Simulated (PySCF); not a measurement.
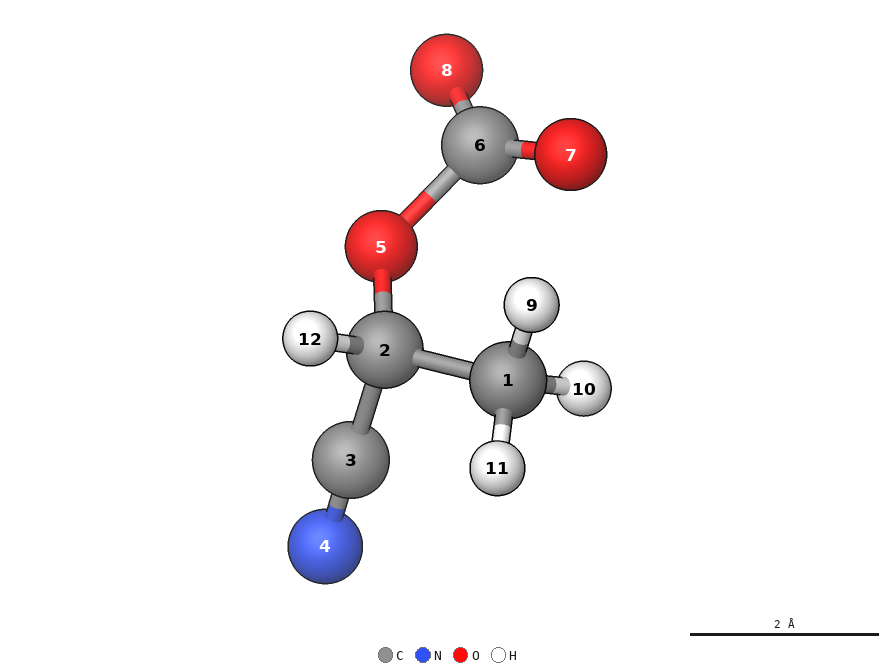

Numbered structure. State: charge −1, singlet. Geometry: an image of a reaction path computed with GFN2-xTB, not a minimum.

Estimate the angles C2–C1–H9, C2–C1–H10, C2–C1–H11, C1–C2–C3, C1–C2–O5, C1–C2–H12, C3–C2–O5, C3–C2–H12, O5–C2–H12, C2–C3–N4, C2–O5–C6, O5–C6–O7, O5–C6–O8, O7–C6–O8.

```json
{"angle": "C2–C1–H9", "degrees": "109.7"}
{"angle": "C2–C1–H10", "degrees": "109.8"}
{"angle": "C2–C1–H11", "degrees": "109.1"}
{"angle": "C1–C2–C3", "degrees": "107.1"}
{"angle": "C1–C2–O5", "degrees": "118.5"}
{"angle": "C1–C2–H12", "degrees": "107.9"}
{"angle": "C3–C2–O5", "degrees": "107.6"}
{"angle": "C3–C2–H12", "degrees": "106.3"}
{"angle": "O5–C2–H12", "degrees": "108.8"}
{"angle": "C2–C3–N4", "degrees": "179.3"}
{"angle": "C2–O5–C6", "degrees": "126.3"}
{"angle": "O5–C6–O7", "degrees": "116.9"}
{"angle": "O5–C6–O8", "degrees": "108.6"}
{"angle": "O7–C6–O8", "degrees": "134.6"}
```

The PBE0/pcSseg-1 NMR shielding run behind this (12 atoms in its input) took 13 s of wall time on one thread of Arm Neoverse V2, with a peak memory of 0.74 GiB. The host was shared with other jobs.
